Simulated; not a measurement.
# The atoms of 71SiO₂–10B₂O₃–10MgO–10Na₂O (mol %) glass

A 71SiO₂–10B₂O₃–10MgO–10Na₂O (mol %) glass at 2.47 g/cm³. The cell comes from a melt at 3000 K, run with Guillot and Sator's pair potential (2007) with the boron terms of Wang and co-workers (2018) and cooled to 300 K at 20 K/ps; the structure is a snapshot at 300 K. The frame is the periodic cell; solids at its faces reach over the edge.

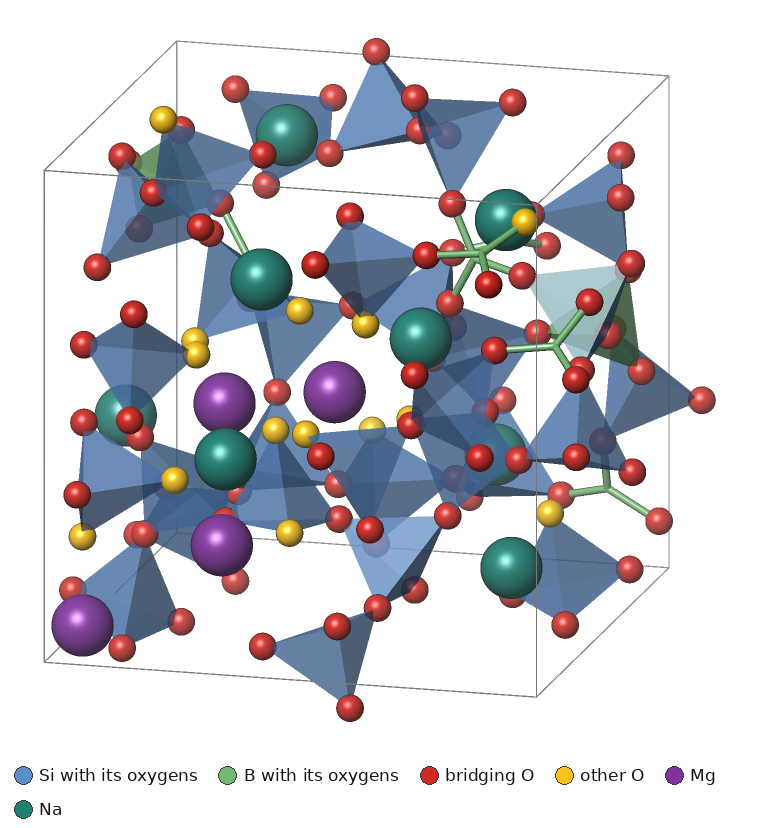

Each solid has a Si or B atom inside and that atom's oxygens at its corners; atoms with fewer than four oxygens are drawn with sticks. 64 of the 78 oxygens (red) bridge: they belong to two or more such atoms. The other 14 (yellow) don't. Neighbouring groups share one corner each, never an edge.

Unless a measurement is named, the values are calculated.

Run time: 41 s on 4 threads of Arm Neoverse V1, shared host (SCF and DOS, PBE, Na8Mg4Si29B8O78, 127 atoms, k-mesh 1×1×1, cutoff 420 eV).
